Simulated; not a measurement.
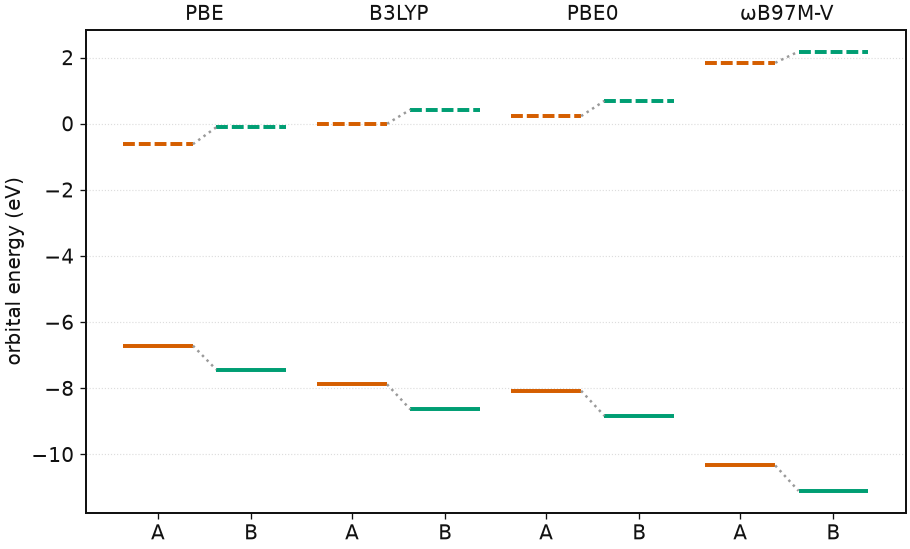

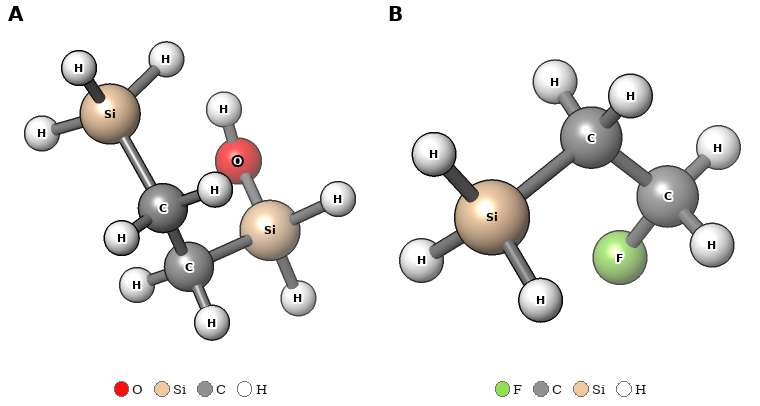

One change: A, C₂H₁₀OSi₂ (SMILES O[SiH2]CC[SiH3]), becomes B, C₂H₇FSi (SMILES FCC[SiH3]). SiH₃O (bound through Si) on C is replaced by F. HOMO (solid) and LUMO (dashed) computed in def2-TZVPP at PBE0-D4/def2-TZVP geometries, both minima by their frequencies, gas phase. Empty levels above zero depend strongly on the basis.

> What does the change do to HOMO and LUMO?

PBE: the HOMO falls by 0.72 eV, the LUMO rises by 0.51 eV, and the separation goes from 6.09 to 7.33 eV. B3LYP: the HOMO falls by 0.76 eV, the LUMO rises by 0.43 eV, and the separation goes from 7.88 to 9.06 eV. PBE0: the HOMO falls by 0.76 eV, the LUMO rises by 0.46 eV, and the separation goes from 8.30 to 9.52 eV. ωB97M-V: the HOMO falls by 0.77 eV, the LUMO rises by 0.34 eV, and the separation goes from 12.17 to 13.28 eV.

> Do the functionals agree on the effect?

They agree on the direction for both levels; the HOMO shift lies between −0.77 and −0.72 eV and the LUMO shift between 0.34 and 0.51 eV, while the separations themselves differ by up to 6.1 eV between functionals.

Note: one conformer of each flexible molecule.
